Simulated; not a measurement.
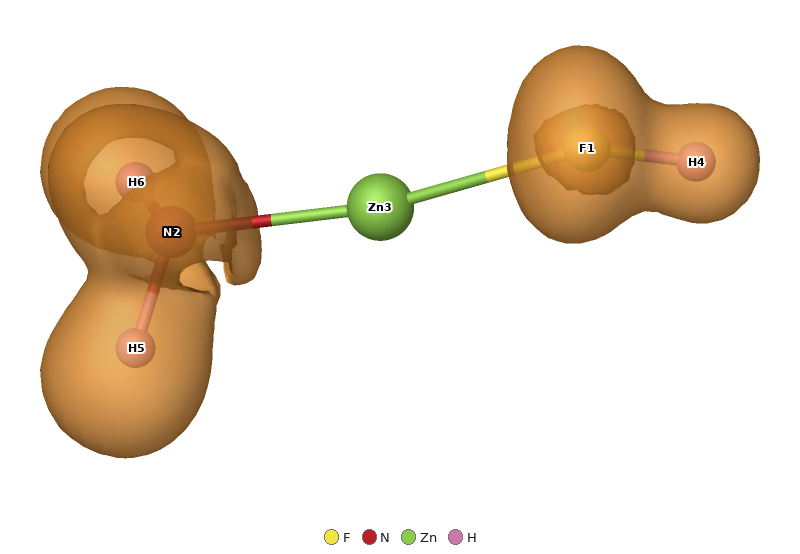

Figure 1: FH₃NZn (charge +1). Isosurface of the electron localisation function at 0.75 (orange), seen at a tilt. Core shells and regions of very low density are left out.

Geometry: PBE0-D3(BJ)/def2-SVP.

All numbers below come from isolated molecule in a Gaussian basis; Kohn-Sham density functional theory, functional PBE0.

Input

```
crystal:
  periodic: [false, false, false]
  atoms:
    - {symbol: F, position_ang: [1.411769, -0.597755, -0.865189]}
    - {symbol: "N", position_ang: [-1.864668, 0.343243, 0.669948]}
    - {symbol: Zn, position_ang: [-0.222888, 0.134907, -0.043481]}
    - {symbol: H, position_ang: [2.257613, -0.299256, -1.148415]}
    - {symbol: H, position_ang: [-2.462766, 0.981440, 0.140870]}
    - {symbol: H, position_ang: [-1.851059, 0.662731, 1.640869]}
basis:
  gaussian:
    orbitals: def2-TZVPD
total_charge: 1
hamiltonian:
  xc: pbe0
output:
  forces: true
  orbitals: {seedname: orbitals}
```

Launched as:

```sh
dft run input.yaml --threads 1 --pin off --max-ram 2610MiB --events-out events.jsonl --progress --plain --runs-dir runs
```

> Where are the electrons localised?

At this value the surface marks out one joined region spread over several atoms (F, H), in which their bonds and any lone pairs are merged and one joined region spread over several atoms (H, N), in which their bonds and any lone pairs are merged.

Values along some short contacts:
Zn–N (1.80 Å): the ELF peaks at about 0.85 in the valence shell of N, 0.6 Å from its nucleus, and is about 0.30 at the midpoint. Zn–F (1.97 Å): the ELF peaks at about 0.85 in the valence shell of F, 0.5 Å from its nucleus, and is about 0.10 at the midpoint.

Timing: the run behind this (6 atoms in its input) needed 9.9 s (wall time) on one thread of Arm Neoverse N1. The host was shared, and the program was a development build.
